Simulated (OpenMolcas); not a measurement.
# AlHCl2 (SMILES [Cl][AlH][Cl]): a chain of runs

Aim: a single-point energy (UHF/STO-3G), then the energy (CASSCF(2,2)/STO-3G), then a single-point energy (CASPT2(2,2)/STO-3G), then a single-point energy (SC-NEVPT2(2,2)/STO-3G), then the energy (MRCI(2,2)/STO-3G) of AlHCl2. 

The results are computed with OpenMolcas 26.06.

1 further run of the same task is left out (for a known fault of the program).

## 1. The structure to begin with

AlHCl2: 4 atoms, total charge 0, spin state singlet. As SMILES, `[Cl][AlH][Cl]`. The Al2–H4 distance was set to 3.043 Å, away from the relaxed value. At this shape a bond of the SMILES string is far longer than usual.

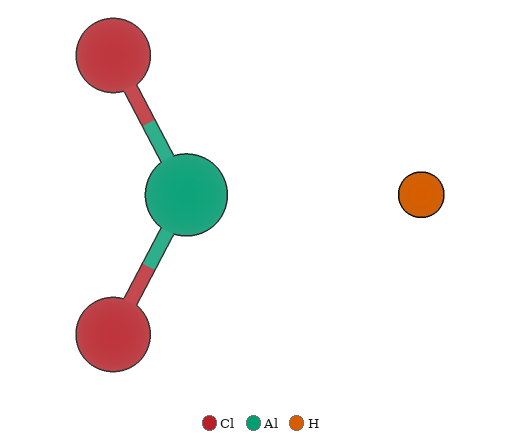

Viewed from a chosen angle; chlorine red, aluminium teal, hydrogen orange.

## 2. The energy at UHF/STO-3G (run 1)

Contents of step1.input:

```
&GATEWAY
 BasLib = $CurrDir
 Coord
 4
 angstrom
 Cl      -2.443554      -0.175880       1.683844
 Al      -1.133734      -0.820680       0.283484
 Cl      -1.329084      -2.554650      -0.740196
 H        1.282300       0.928070      -0.320760
 Basis = STO-3G
 Group = NoSym

&SEWARD

&SCF
 UHF
 Scramble = 0.25
 PrOrbitals = 1 1
```

The basis set STO-3G is read from a file made from the Basis Set Exchange's data (not shown).

Command:

```sh
$ export MOLCAS_MEM=1860
$ pymolcas step1.input > step1.log
```

Standard output:

```text
--- Start Module: gateway ---
[...]
--- Stop Module: gateway /rc=_RC_ALL_IS_WELL_ ---
--- Start Module: seward ---
[...]
      Basis functions           28
--- Stop Module: seward /rc=_RC_ALL_IS_WELL_ ---
--- Start Module: scf ---
[...]
       Convergence after  26 Iterations
[...]
::    Total SCF energy                              -1148.7747091173
[...]
      Total spin, S                                     0.6044178949
[...]
      Total electronic charge=   48.000000
      Total            charge=   -0.000000
[...]
      Dipole Moment (debye):
      Origin of the operator (angstrom)=   -1.6464   -1.1916    0.4118
                   X=  2.6043E+00               Y=  1.8847E+00               Z= -6.5163E-01           Total=  3.2801E+00
      Quadrupole Moment (debye*angstrom):
[...]
--- Stop Module: scf /rc=_RC_ALL_IS_WELL_ ---
[...]
```

It took 2 s on 1 thread of Arm Neoverse V1, shared host; peak memory 0.37 GiB.

## 3. A single-point energy at CASSCF(2,2)/STO-3G (run 2)

Contents of step2.inp:

```
&GATEWAY
 BasLib = $CurrDir
 Coord
 4
 angstrom
 Cl      -2.443554      -0.175880       1.683844
 Al      -1.133734      -0.820680       0.283484
 Cl      -1.329084      -2.554650      -0.740196
 H        1.282300       0.928070      -0.320760
 Basis = STO-3G
 Group = NoSym

&SEWARD

&RASSCF
 FileOrb = $CurrDir/step1.UnaOrb
 Spin = 1
 Nactel = 2 0 0
 Inactive = 23
 Ras2 = 2
 OrbListing = Nothing
 OrbAppear = Compact
```

The basis set STO-3G is read from a file made from the Basis Set Exchange's data (not shown).

Command:

```sh
$ export MOLCAS_MEM=1860
$ pymolcas step2.inp > step2.log
```

Standard output:

```text
--- Start Module: gateway ---
[...]
--- Stop Module: gateway /rc=_RC_ALL_IS_WELL_ ---
--- Start Module: seward ---
[...]
      Basis functions           28
--- Stop Module: seward /rc=_RC_ALL_IS_WELL_ ---
--- Start Module: rasscf ---
[...]
      Number of active orbitals                  2
[...]
      Spin quantum number                      0.0
[...]
      Active orbitals                            2
[...]
      Number of CSFs                             3
[...]
      Number of root(s) required                 1
[...]
      Convergence after  7 iterations
[...]
      printout of CI-coefficients larger than  0.05 for root  1
      energy=   -1148.779871
      conf/sym  11     Coeff  Weight
             1  20  -0.82043 0.67310
             3  02   0.57175 0.32690
      Natural orbitals and occupation numbers for root  1
      sym 1:   1.346199   0.653801
      ************************************************************************************************************************
      *                                                    Final results                                                     *
[...]
::    RASSCF root number  1 Total energy:  -1148.77987051
[...]
      Total electronic charge=   48.000000
      Total            charge=   -0.000000
[...]
      Dipole Moment (debye):
      Origin of the operator (angstrom)=   -1.6464   -1.1916    0.4118
                   X=  2.5159E+00               Y=  1.8207E+00               Z= -6.2955E-01           Total=  3.1688E+00
      Quadrupole Moment (debye*angstrom):
[...]
--- Stop Module: rasscf /rc=_RC_ALL_IS_WELL_ ---
[...]
```

Wall time 1.6 s (1 thread of Arm Neoverse V1, shared host); peak memory 0.37 GiB.

## 4. The energy at CASPT2(2,2)/STO-3G (run 3)

Contents of step3.input:

```
&gateway
  baslib=$CurrDir
  coord
  4
  angstrom
  Cl      -2.443554      -0.175880       1.683844
  Al      -1.133734      -0.820680       0.283484
  Cl      -1.329084      -2.554650      -0.740196
  H        1.282300       0.928070      -0.320760
  basis=STO-3G
  group=NoSym

&seward

&rasscf
  fileorb=$CurrDir/step2.RasOrb
  spin=1
  nactel=2 0 0
  inactive=23
  ras2=2
  orblisting=Nothing
  orbappear=Compact

&caspt2
  imaginary=0.1
  frozen=15
```

The basis set STO-3G is read from a file made from the Basis Set Exchange's data (not shown).

Command:

```sh
$ export MOLCAS_MEM=1860
$ pymolcas step3.input > step3.log
```

Standard output:

```text
--- Start Module: gateway ---
[...]
--- Stop Module: gateway /rc=_RC_ALL_IS_WELL_ ---
[...]
      Basis functions           28
[...]
--- Start Module: rasscf ---
[...]
      Number of active orbitals                  2
[...]
      Spin quantum number                      0.0
[...]
      Active orbitals                            2
[...]
      Number of CSFs                             3
[...]
      Number of root(s) required                 1
[...]
      Convergence after  4 iterations
[...]
      printout of CI-coefficients larger than  0.05 for root  1
      energy=   -1148.779871
      conf/sym  11     Coeff  Weight
             1  20  -0.82043 0.67310
             3  02   0.57175 0.32690
      Natural orbitals and occupation numbers for root  1
      sym 1:   1.346199   0.653801
      ************************************************************************************************************************
      *                                                    Final results                                                     *
[...]
::    RASSCF root number  1 Total energy:  -1148.77987051
[...]
      Total electronic charge=   48.000000
      Total            charge=   -0.000000
[...]
      Dipole Moment (debye):
      Origin of the operator (angstrom)=   -1.6464   -1.1916    0.4118
                   X=  2.5159E+00               Y=  1.8207E+00               Z= -6.2955E-01           Total=  3.1688E+00
      Quadrupole Moment (debye*angstrom):
[...]
--- Stop Module: rasscf /rc=_RC_ALL_IS_WELL_ ---
--- Start Module: caspt2 ---
[...]
      E2 (Variational):          -0.0211489806
      Total energy:           -1148.8010194865
[...]
      Reference weight:           0.98706
[...]
::    CASPT2 Root  1     Total energy:  -1148.80101949
[...]
--- Stop Module: caspt2 /rc=_RC_ALL_IS_WELL_ ---
[...]
```

Run time: 1.7 s. Hardware: 1 thread of Arm Neoverse V1, shared host; peak memory 0.37 GiB.

## 5. The energy at SC-NEVPT2(2,2)/STO-3G (run 4)

Contents of step4.input:

```
&GATEWAY
BasLib=$CurrDir
Coord
4
angstrom
Cl      -2.443554      -0.175880       1.683844
Al      -1.133734      -0.820680       0.283484
Cl      -1.329084      -2.554650      -0.740196
H        1.282300       0.928070      -0.320760
Basis=STO-3G
Group=NoSym
&SEWARD
&RASSCF
FileOrb=$CurrDir/step2.RasOrb
Spin=1
Nactel=2 0 0
Inactive=23
Ras2=2
OrbListing=Nothing
OrbAppear=Compact
&CASPT2
SC-NEVPT2
Frozen=15
```

The basis set STO-3G is read from a file made from the Basis Set Exchange's data (not shown).

Command:

```sh
$ export MOLCAS_MEM=1860
$ pymolcas step4.input > step4.log
```

Standard output:

```text
--- Start Module: gateway ---
[...]
--- Stop Module: gateway /rc=_RC_ALL_IS_WELL_ ---
[...]
      Basis functions           28
[...]
--- Start Module: rasscf ---
[...]
      Number of active orbitals                  2
[...]
      Spin quantum number                      0.0
[...]
      Active orbitals                            2
[...]
      Number of CSFs                             3
[...]
      Number of root(s) required                 1
[...]
      Convergence after  4 iterations
[...]
      printout of CI-coefficients larger than  0.05 for root  1
      energy=   -1148.779871
      conf/sym  11     Coeff  Weight
             1  20  -0.82043 0.67310
             3  02   0.57175 0.32690
      Natural orbitals and occupation numbers for root  1
      sym 1:   1.346199   0.653801
      ************************************************************************************************************************
      *                                                    Final results                                                     *
[...]
::    RASSCF root number  1 Total energy:  -1148.77987051
[...]
      Total electronic charge=   48.000000
      Total            charge=   -0.000000
[...]
      Dipole Moment (debye):
      Origin of the operator (angstrom)=   -1.6464   -1.1916    0.4118
                   X=  2.5159E+00               Y=  1.8207E+00               Z= -6.2955E-01           Total=  3.1688E+00
      Quadrupole Moment (debye*angstrom):
[...]
--- Stop Module: rasscf /rc=_RC_ALL_IS_WELL_ ---
--- Start Module: caspt2 ---
[...]
      E2 (Variational):          -0.0206596506
[...]
      E2 (Variational):          -0.0206430705
      Total energy:           -1148.8005135764
[...]
      Reference weight:           0.98756
[...]
::    SC-NEVPT2 Root  1     Total energy:  -1148.80051358
[...]
--- Stop Module: caspt2 /rc=_RC_ALL_IS_WELL_ ---
[...]
```

Run time: 1.7 s. Hardware: 1 thread of Arm Neoverse V1, shared host; peak memory 0.37 GiB.

## 6. The energy at MRCI(2,2)/STO-3G (run 5)

Contents of step5.input:

```
>>> EXPORT MOLCAS_PRINT=2

&GATEWAY
  BasLib = $CurrDir
  Coord
  4
  angstrom
  Cl      -2.443554      -0.175880       1.683844
  Al      -1.133734      -0.820680       0.283484
  Cl      -1.329084      -2.554650      -0.740196
  H        1.282300       0.928070      -0.320760
  Basis = STO-3G
  Group = NoSym

&SEWARD

&RASSCF
  FileOrb = $CurrDir/step2.RasOrb
  Spin = 1
  Nactel = 2 0 0
  Inactive = 23
  Ras2 = 2
  OrbListing = Nothing
  OrbAppear = Compact

&MOTRA
  LumOrb
  Frozen = 15

&GUGA
  Electrons = 18
  Spin = 1
  Inactive = 8
  Active = 2
  CIAll = 1

&MRCI
  SDCI
```

The basis set STO-3G is read from a file made from the Basis Set Exchange's data (not shown).

Command:

```sh
$ export MOLCAS_MEM=1860
$ pymolcas step5.input > step5.log
```

Standard output:

```text
--- Start Module: gateway ---
[...]
--- Stop Module: gateway /rc=_RC_ALL_IS_WELL_ ---
[...]
      Basis functions           28
[...]
      Number of active orbitals                  2
[...]
      Spin quantum number                      0.0
[...]
      Active orbitals                            2
[...]
      Number of CSFs                             3
[...]
      Number of root(s) required                 1
[...]
      Convergence after  4 iterations
[...]
      printout of CI-coefficients larger than  0.05 for root  1
      energy=   -1148.779871
      conf/sym  11     Coeff  Weight
             1  20  -0.82043 0.67310
             3  02   0.57175 0.32690
      Natural orbitals and occupation numbers for root  1
      sym 1:   1.346199   0.653801
      ************************************************************************************************************************
      *                                                    Final results                                                     *
[...]
::    RASSCF root number  1 Total energy:  -1148.77987051
[...]
      Dipole Moment (debye):
      Origin of the operator (angstrom)=   -1.6464   -1.1916    0.4118
                   X=  2.5159E+00               Y=  1.8207E+00               Z= -6.2955E-01           Total=  3.1688E+00
      Quadrupole Moment (debye*angstrom):
[...]
--- Start Module: guga ---
[...]
--- Stop Module: guga /rc=_RC_ALL_IS_WELL_ ---
[...]
       (But an ACPF correction will be computed)
       USE THE DEFAULT ACPF G-VALUE GFAC=  0.11111111111111110
[...]
                      CI ENERGY: -1148.80645485
[...]
                ACPF CORRECTION:    -0.00059802
[...]
      Total electronic charge=   48.000000
      Total            charge=   -0.000000
[...]
     ACPF CORRECTION:     -0.00059802
[...]
  CI State   1     Total energy:  -1148.80645485     QDav:     -0.00067467     QACPF:     -0.00059802
[...]
```

Run time: 1.9 s. Hardware: 1 thread of Arm Neoverse V1, shared host; peak memory 0.37 GiB.

## 7. Outcome

```
                                                    quantity           value
                             run 1, UHF/STO-3G: total energy  -1148.77471 Eh
                            run 1, UHF/STO-3G: dipole moment          3.28 D
                              run 1, UHF/STO-3G: HOMO energy        -6.64 eV
                              run 1, UHF/STO-3G: LUMO energy         5.01 eV
                            run 1, UHF/STO-3G: HOMO–LUMO gap        11.65 eV
                                     run 1, UHF/STO-3G: ⟨S²⟩           0.970
                     run 2, CASSCF(2,2)/STO-3G: total energy  -1148.77987 Eh
   run 2, CASSCF(2,2)/STO-3G: dipole moment (CASSCF density)          3.17 D
                     run 3, CASPT2(2,2)/STO-3G: total energy  -1148.80102 Eh
   run 3, CASPT2(2,2)/STO-3G: dipole moment (CASSCF density)          3.17 D
                  run 4, SC-NEVPT2(2,2)/STO-3G: total energy  -1148.80051 Eh
run 4, SC-NEVPT2(2,2)/STO-3G: dipole moment (CASSCF density)          3.17 D
                       run 5, MRCI(2,2)/STO-3G: total energy  -1148.80645 Eh
     run 5, MRCI(2,2)/STO-3G: dipole moment (CASSCF density)          3.17 D
```

⟨S²⟩ (run 1, UHF/STO-3G) is 0.97 where a pure singlet has 0.00: the reference is spin-contaminated. Mulliken charges (run 5, MRCI(2,2)/STO-3G) of the CASSCF density run from -0.48 on Cl1 to +0.98 on Al2; they depend strongly on the basis.
